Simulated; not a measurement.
# A thicker film of Na2S (110) from two thinner ones

In a field along its normal an insulating film takes a dipole p. Written as a length, p/(ε₀AE), it should grow by 1 − 1/ε for each ångström added.

**Method.** Plane waves with PAW datasets (the program's set soft_2), PBE; antifluorite films relaxed at a bulk in-plane lattice constant near the measured one, then held in weak fields of both signs with a dipole correction (A is the cell's area, E the outer field).

| run | distance between the outer atoms (Å) | p/(ε₀AE) (Å) |
| --- | --- | --- |
| 4 units | 6.840 | 7.437 |
| 6 units | 11.494 | 10.759 |
| 9 units | 18.478 | ? |

**Question.** What value belongs in the row marked “?”, and how far can the other rows tell?

Two rows fix a line: slope = (10.759 − 7.437) / (11.494 − 6.840) = 0.7138, intercept 2.5546. That slope means ε = 1/(1 − 0.7138) = 3.49. At 18.478 it gives 0.7138 × 18.478 + 2.5546 = 15.744 Å, beyond the rows fitted. Rounding of the rows alone allows about ±0.003 Å there; two rows can't show whether the line holds.

The run itself gives 15.740 Å: a miss of −0.004 Å, or 0.0 % of the value. The length is met to within 1 %, though ε is more sensitive than the length: the two thickest films give ε = 3.49.

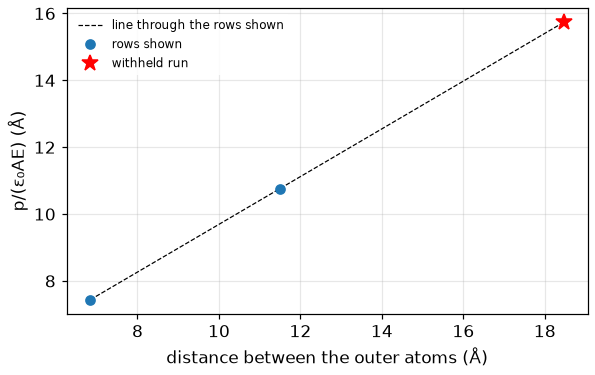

The fit and the withheld run.

Caveats: This is the electronic response alone. A unit is one step of the cut along the normal (a plane, a pair of planes or a cell), and the layers relax along it, away from their bulk spacing where the functional's lattice constant differs from the one held.

Wall times in the study that this comes from, which may hold more runs than are used here (Na2S), all on 4 threads of Arm Neoverse V1, shared host:

| run | level | atoms | k-mesh | cutoff | runs | wall time |
| --- | --- | --- | --- | --- | --- | --- |
| relaxation of atoms | PBE | 12 | 6×4×1 | 420 eV | 3 | 37 to 75 s each |
| SCF | PBE | 12 | 6×4×1 | 420 eV | 2 | 16 s each |
| relaxation of atoms | PBE | 18 | 6×4×1 | 420 eV | 1 | 2.2 min |
| SCF | PBE | 18 | 6×4×1 | 420 eV | 2 | 34 s each |
| relaxation of atoms and DOS | PBE | 27 | 6×4×1 | 420 eV | 1 | 4.7 min |
| SCF | PBE | 27 | 6×4×1 | 420 eV | 2 | 77 to 78 s each |
| relaxation of atoms | PBE | 27 | 6×4×1 | 420 eV | 2 | 2.3 min each |
| SCF and bands | PBE | 3 | 8×8×8 | 420 eV | 1 | 1.2 s |
| align-bands (post-processing) | PBE | 27 | – | – | 2 | 0.06 to 0.08 s each |
| SCF | HSE06 | 3 | 6×6×6 | 420 eV | 1 | 6.8 s |
